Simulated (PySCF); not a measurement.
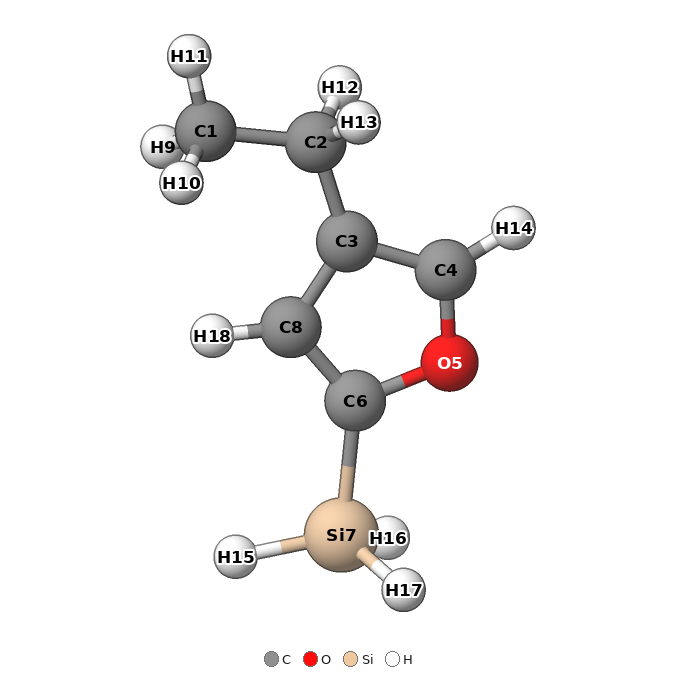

The species has charge +1 and is a spin doublet. The geometry was computed by an optimisation with GFN2-xTB. No frequency run is at hand to confirm it as a minimum. Level of theory: UKS B3LYP, pcH-1 on C H O Si, non-relativistic (PySCF 2.14.0). Fermi-contact and spin-dipolar terms alone, no spin-orbit part.

> Which nucleus has the largest dipolar (anisotropic) hyperfine coupling?

13C at C4: principal values −46.4, −44.5, 90.9 MHz.

List the isotropic and dipolar parts for the nuclei with the largest dipolar parts, one of each equivalent set. Atoms whose distances differ by more than 0.02 Å in this geometry are listed apart.

```tsv
atom	isotope	a_iso (MHz)	dipolar part (MHz)
C4	13C	44.0	−46.4, −44.5, 90.9
C6	13C	43.9	−36.7, −34.7, 71.4
C3	13C	1.0	−14.8, −12.1, 26.9
H14	1H	−40.3	−21.1, −3.2, 24.3
C2	13C	−6.9	−3.6, −1.5, 5.2
H18	1H	−0.2	−3.2, −1.8, 5.0
C8	13C	−15.8	−5.0, 1.8, 3.2
H12	1H	61.3	−4.1, −0.6, 4.7
```

The geometry is semi-empirical. Around Si such bond lengths and angles can be off by a tenth of an ångström or more and by several degrees, and values that hang on the shape move with them.

Timing: the PySCF run behind this (18 atoms in its input) took 3 min on one thread of Intel Xeon Platinum 8375C, with a peak memory of 0.96 GiB. The host was shared, so the time is rough.
